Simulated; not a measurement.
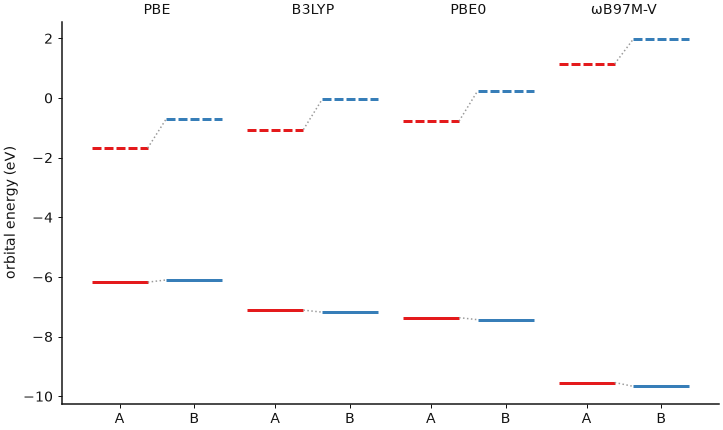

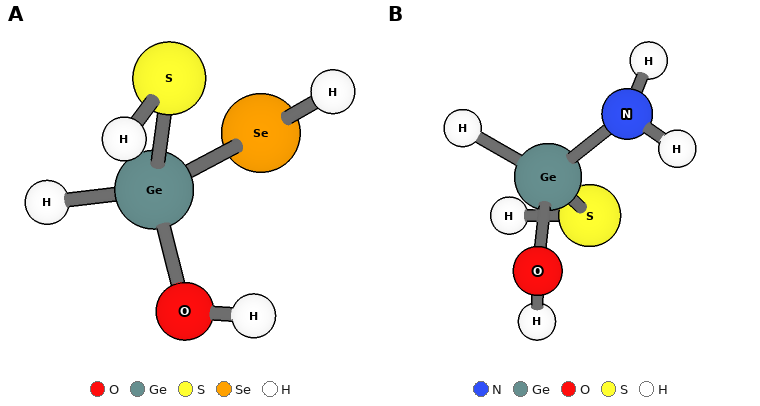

One change: A, GeH₄SeSO (SMILES [OH][Ge@@H]([SH])[SeH]), becomes B, GeNH₅SO (SMILES [NH2][Ge@H]([OH])[SH]). SeH on Ge is replaced by NH₂. HOMO (solid) and LUMO (dashed) computed in def2-TZVPP at PBE0-D4/def2-TZVP geometries, both minima by their frequencies, gas phase. Empty levels above zero depend strongly on the basis.

> What does the change do to HOMO and LUMO?

PBE: the HOMO rises by 0.08 eV, the LUMO rises by 0.99 eV, and the separation goes from 4.50 to 5.41 eV. B3LYP: the HOMO falls by 0.07 eV, the LUMO rises by 1.01 eV, and the separation goes from 6.05 to 7.13 eV. PBE0: the HOMO falls by 0.07 eV, the LUMO rises by 1.02 eV, and the separation goes from 6.59 to 7.68 eV. ωB97M-V: the HOMO falls by 0.13 eV, the LUMO rises by 0.83 eV, and the separation goes from 10.68 to 11.65 eV.

> Do the functionals agree on the effect?

Not on every direction; the HOMO shift lies between −0.13 and 0.08 eV and the LUMO shift between 0.83 and 1.02 eV, while the separations themselves differ by up to 6.2 eV between functionals.
